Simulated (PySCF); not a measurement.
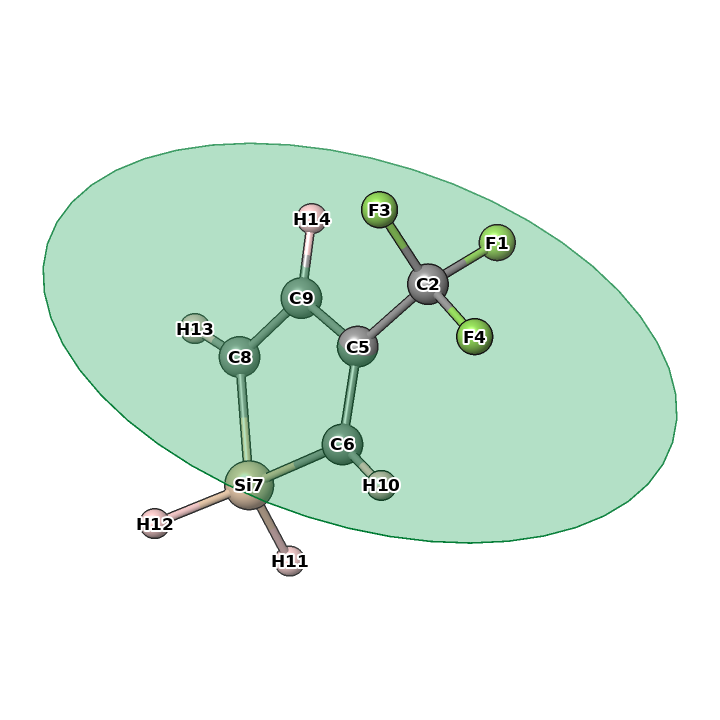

A disc through the centre of mass is drawn in. Atoms fade into the background with distance from the viewer. Computed geometry: PBE0-D3(BJ)/def2-SVP optimisation. No frequency run is at hand to confirm it as a minimum.

Is the plane of the disc a mirror plane of the structure?

Answer. No. The point group is Cs, with 1 mirror plane, and this plane isn't one of its mirror planes.

The PBE0-D3(BJ)/def2-SVP geometry optimisation behind this (14 atoms in its input) needed 2.1 min on one thread of Arm Neoverse V2, with a peak memory of 0.62 GiB. The host was shared with other jobs.
